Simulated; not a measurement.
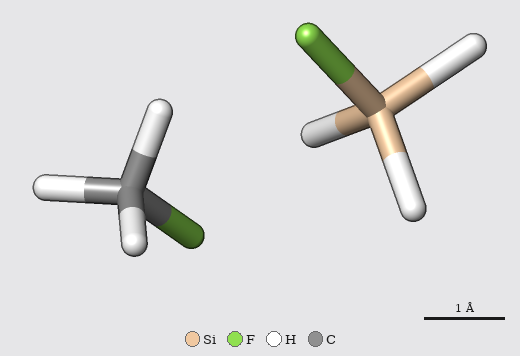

This is the input geometry for a relaxation of CH$_{6}$F$_{2}$Si. A stick model, seen from a free direction.

All numbers below come from RKS PBE0-D4/def2-TZVP.

Input file:
```yaml
crystal:
  periodic: [false, false, false]
  atoms:
    - {symbol: Si, position_ang: [-0.094998, -0.047164, -1.864139]}
    - {symbol: F, position_ang: [-0.572839, 1.198981, -0.898448]}
    - {symbol: H, position_ang: [-0.278245, 0.417088, -3.282502]}
    - {symbol: H, position_ang: [-0.964557, -1.240560, -1.613862]}
    - {symbol: H, position_ang: [1.353346, -0.341554, -1.620448]}
    - {symbol: C, position_ang: [0.103887, 0.043736, 1.894894]}
    - {symbol: F, position_ang: [0.277370, -0.936078, 0.925280]}
    - {symbol: H, position_ang: [1.073715, 0.241605, 2.399892]}
    - {symbol: H, position_ang: [-0.634182, -0.306841, 2.647727]}
    - {symbol: H, position_ang: [-0.263396, 0.970888, 1.411506]}
basis:
  gaussian: {orbitals: def2-TZVP}
hamiltonian: {xc: pbe0, dispersion: d4}
relax: {f_tol: 0.005, max_steps: 200}
```

Command:
```bash
dft run in.yaml --threads 4 --pin off --events-out ev --progress --plain --max-ram 9574MiB
```

> Where does the relaxation end?

The largest move after the best rigid fit is that of H8, 0.15 Å. Largest moves by element: H 0.15 Å, F 0.14 Å, C 0.08 Å, Si 0.08 Å. Some distances before and after: Si1–F2 1.647 → 1.605 Å, Si1–H3 1.504 → 1.484 Å, C6–H10 1.108 → 1.090 Å, C6–F7 1.389 → 1.382 Å. Over 14 geometry steps the energy falls by 0.068 eV. Largest force component: 0.94 eV/Å at the start, 0.0041 eV/Å at the end.

History of the run:

```tsv
step	E − E(0), eV	largest force component, eV/Å
0	0.0000	0.9382
1	-0.0547	0.6031
2	-0.0664	0.1964
3	-0.0677	0.0399
4	-0.0678	0.0080
5	-0.0678	0.0122
6	-0.0679	0.0218
7	-0.0679	0.0225
8	-0.0679	0.0146
9	-0.0680	0.0067
10	-0.0680	0.0053
11	-0.0680	0.0030
12	-0.0680	0.0012
13	-0.0680	0.0044
14	-0.0680	0.0041
```

Final geometry:

```xyz
10

Si   -0.1004   -0.0420   -1.9463
F    -0.4877    1.1995   -1.0060
H    -0.3396    0.3863   -3.3471
H    -0.9718   -1.1891   -1.6096
H     1.3299   -0.3648   -1.7502
C     0.1002    0.0474    1.9785
F     0.3790   -0.8816    0.9935
H     1.0157    0.2501    2.5378
H    -0.6607   -0.3654    2.6439
H    -0.2645    0.9597    1.5054
```

The end point in the same view:

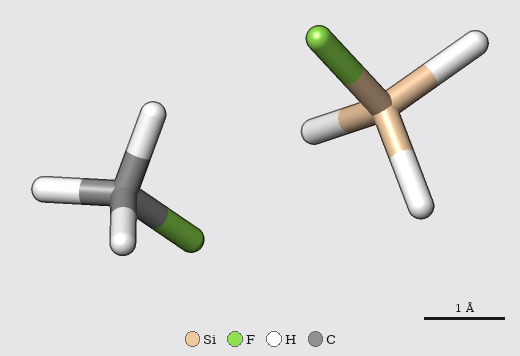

Limits of the set-up: the start holds two separate molecules, 2.3 Å apart at their closest, whose relative position is a soft coordinate.

The PBE0-D4/def2-TZVP relaxation behind this (10 atoms in its input) took 27 s (wall time) on 4 threads of Arm Neoverse V1. The host was shared with other jobs. The program was a development build.
